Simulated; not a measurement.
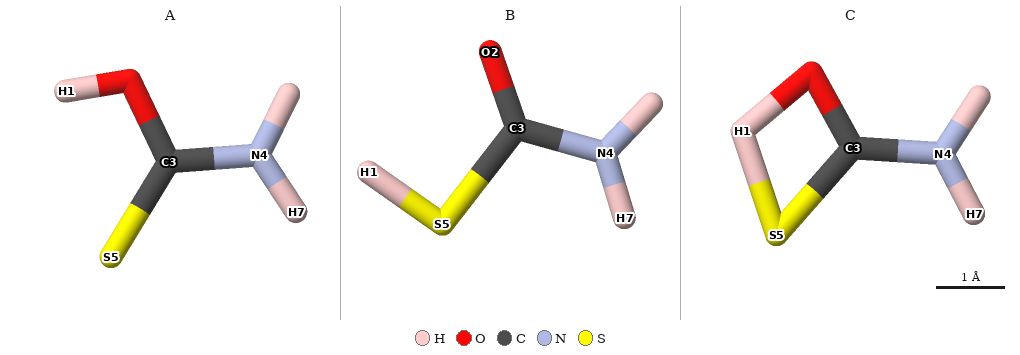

Three geometries of CH3NOS: a saddle point and the two minima that it joins, in shuffled order. Style: stick. Shown face on. Sticks join atoms that are closer than about 1.2 times the sum of their covalent radii (a little more with hydrogen).

Stationary points at PBE0-D4/def2-TZVP, single-point energies with CCSD(T)/CBS (def2-TZVPP where no basis is named). The energies are electronic, without zero-point or thermal terms, and both ends are the minima reached downhill from the saddle, with any fragments still in contact. CCSD(T)/CBS stands for a frozen-core estimate: MP2 correlation extrapolated from def2-TZVPP and def2-QZVPP, CCSD(T) minus MP2 from the smaller set.

### Identify the saddle point and describe the reaction.

Frame C is the saddle point. From A over the saddle to B, a bond forms: H–S (2.54 → 1.62 → 1.34 Å). A bond breaks: H–O (0.97 → 1.35 → 2.54 Å). The saddle has one imaginary mode, 1643i cm⁻¹. With CCSD(T)/CBS the barrier is 28.6 kcal/mol from A and 29.2 kcal/mol from B, and B lies 0.7 kcal/mol below A.

Time and hardware: 3 of the runs behind this (PBE0-D4/def2-TZVP vibrational analysis; inputs of 7 atoms) took 47 to 58 s of wall time each, on 2 threads of Intel Xeon 6975P-C. Launch command: `dft run in.yaml --threads 2 --pin off --events-out ev --progress --plain --max-ram 4352MiB`. The hosts were shared with other jobs. The program was a development build.
